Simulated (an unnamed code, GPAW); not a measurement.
# Polarising 2H-NbOSe under honeycomb BP, AB with a field along the normal

The dipole of the cell at several fields, atoms fixed. What does the strongest field give, and what length does the slope stand for?

Set-up. GPAW 26.7.0, plane waves (500 eV), PAW setups, PBE, 12×12 mesh, a dipole layer in the vacuum; geometry relaxed without an applied field with the unnamed code. The cell's area is 8.88 Å², and e/ε0 = 180.95 V Å.

What came out, but for one run:

| field (V/Å) | dipole (e Å) |
| --- | --- |
| −0.2 | −0.0723 |
| −0.1 | −0.0337 |
| −0.05 | −0.0142 |
| 0.05 | 0.0249 |
| 0.1 | 0.0445 |
| 0.2 | 0.0839 |
| 0.3 | ? |

To predict: What is the dipole at 0.3 V/Å?

Worked answer. A line through the 6 points has the slope α = 0.391 e Å per V/Å and the intercept p₀ = 0.0055 e Å (r.m.s. residual 2.0e−04). At 0.3 V/Å it gives p = 0.0055 + 0.391 × 0.3 = 0.1227 e Å; the run gives 0.1233 e Å, so the response stays linear to 0.6 % of the induced part. Dividing by ε0 and the area: α/(ε0 A) = 0.391 × 180.95 / 8.88 = 7.96 Å, against 5.79 Å between the outer nuclei.

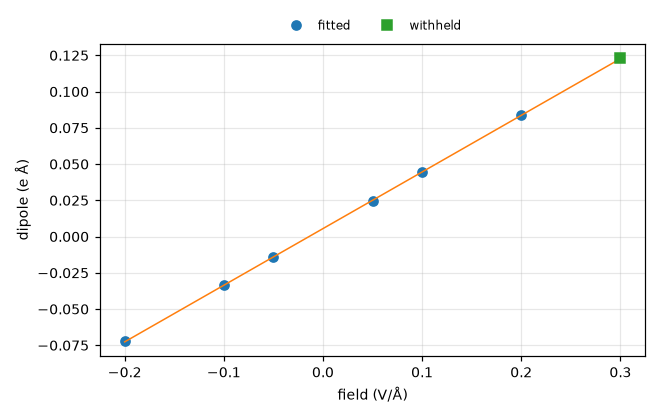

The line and the withheld run.

Caveats: This is the electronic response alone; ions that move would add to it in polar layers. No run was spin-polarised, so magnetic states weren't tested.

Measured cost of this study's runs, whether or not they are used above (NbBPSeO, 5 atoms), on shared hosts:

| program | run | level | k-mesh | cutoff | hardware | runs | wall time |
| --- | --- | --- | --- | --- | --- | --- | --- |
| unnamed code | cell relaxation | PBE+D3(BJ) | 12×12×1 | 420 eV | 4 threads of Arm Neoverse V1 | 1 | 40 s |
